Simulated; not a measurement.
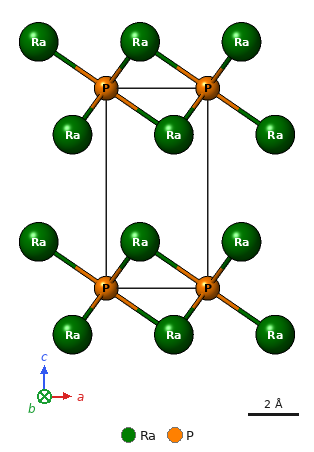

A crystal of Ra2P (built on the antiCdI2 type) (coarse preliminary run), before the relaxation. Style: ball-and-stick. Shown: the cell of the calculation, along the b axis.

Case: volume 50.721 Å^3/atom.

These are results of an electronic-structure code, DFT PBEsol, scalar-relativistic, plane waves, PAW, not measurements.

Input
```yaml
crystal:
  lattice:
    - [4.6855477147, 0.0, 0.0]
    - [-2.3427738574, 4.0578033516, 0.0]
    - [0.0, 0.0, 8.0031530212]
  atoms:
    - { symbol: Ra, position: [0.3333333333, 0.6666666667, 0.231949013] }
    - { symbol: Ra, position: [0.6666666667, 0.3333333333, 0.768050987] }
    - { symbol: P, position: [0.0, 0.0, 0.0] }
basis:
  ecutwfc: 600
  ecutrho_ratio: 5
kpoints:
  mp_grid: { grid: [6, 6, 4] }
hamiltonian:
  xc: pbesol
scf:
  occupations: { method: gaussian, width: 0.05 }
output:
  forces: true
  stress: true
  eigenvalues: true
relax:
  f_tol: 0.04
  max_steps: 40
  cell: { stress_tol: 0.4, fix: [volume] }
```

Q: Where does the relaxation end?

A: Over 2 accepted moves (3 points after the start) the energy falls by 22.1 meV per atom. The largest force component goes from 0.61 to 0.011 eV/Å. The pressure goes from −0.95 to 0.19 GPa. The SCF was repeated once at an unchanged geometry on a basis and grid sized afresh for the cell, which shifted the energy by less than 0.05 meV per atom at most. The largest moves relative to the cell, 0.11 Å, are those of Ra1 and Ra2. Ra1 goes along −c. P stays in place. The drawn cell changes at constant volume: a = b 4.686 → 4.675 Å (−0.2 %), c 8.003 → 8.038 Å (+0.4 %). Some distances before and after: Ra1–P3 3.281 → 3.222 Å. The space group stays P-3m1 (No. 164). The run took roughly 40 core-seconds on a shared host.

Final geometry:

```
CELL_PARAMETERS angstrom
4.67541 0.00000 0.00000
-2.33771 4.04903 0.00000
0.00000 0.00000 8.03789
ATOMIC_POSITIONS crystal
Ra 0.33333 0.66667 0.21877
Ra 0.66667 0.33333 0.78123
P 0.00000 0.00000 0.00000
```

After the run, drawn alike:

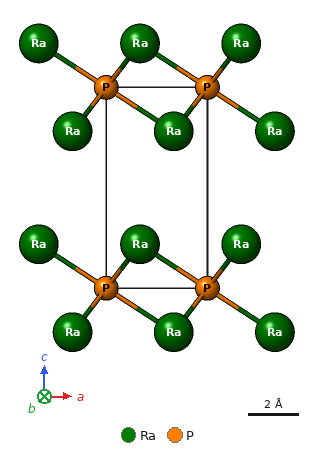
